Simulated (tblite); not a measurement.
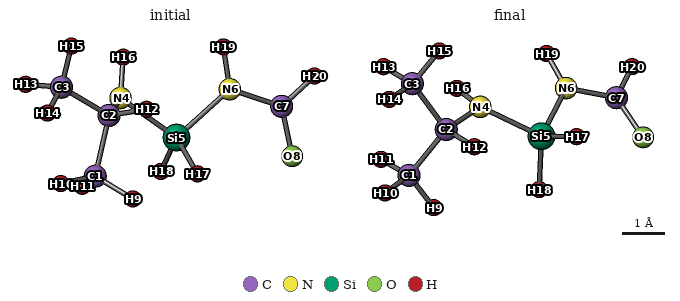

The structure of C$_{4}$H$_{12}$N$_{2}$OSi before (left) and after (right) a relaxation, at one scale.

A ball-and-stick model, seen at a tilt.

Method: GFN2-xTB geometry optimisation, gas phase in tblite. 

Q: Describe what moved and what it gained.

A: Over 159 geometry steps the energy falls by 31.6 kcal/mol. H17 moves most after the best rigid fit: 1.49 Å. Largest moves by element: H 1.49 Å, Si 0.83 Å, C 0.73 Å, N 0.66 Å, O 0.65 Å. Among the contacts that change: N6–C7 1.433 → 1.335 Å, N4–Si5 1.780 → 1.714 Å, C7–O8 1.262 → 1.207 Å, N6–H19 1.061 → 1.006 Å. Among the angles between lasting bonds that change: C2–N4–Si5 108.5° → 122.1°, C2–N4–H16 117.0° → 110.7°, Si5–N6–C7 121.7° → 115.7°. Among other motions, groups turn about C1–C2 by about 40°, C2–C3 by about 20°. Cost: 1 s on 1 thread of Arm Neoverse V2, on a shared host.
